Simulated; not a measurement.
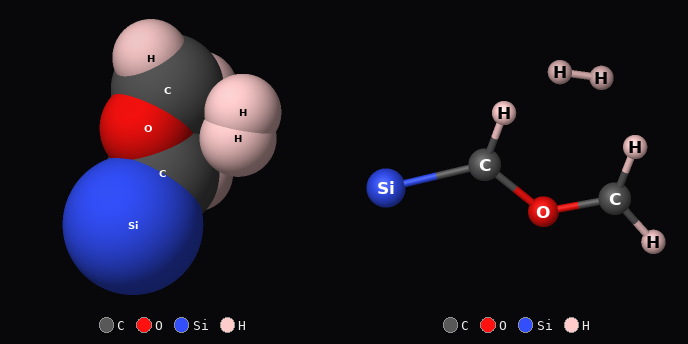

Simulated data, not a measurement (program: the program).

The same structure drawn twice, from different directions.

The species has charge +1 and is a spin singlet.

> What is the molecular formula?

C2H5OSi(+), 9 atoms: 2 carbon, 5 hydrogen, 1 oxygen and 1 silicon. Judged by distances it falls into 2 fragments: C2H3OSi, H2.

> How many bonds of each kind are drawn?

3 C–H, 2 C–O, 1 H–H, 1 C–Si. Sticks follow a distance rule.

> How many sets of symmetry-equivalent atoms are there?

9: 1 C, 1 O, 1 C, 1 Si, 1 H, 1 H, 1 H, 1 H, 1 H.

Run time: the PBE0-D4/def2-TZVP run behind this (9 atoms in its input) took 31 s on 2 threads of Arm Neoverse V2. The host was shared, so the time is rough. The program was a development build.
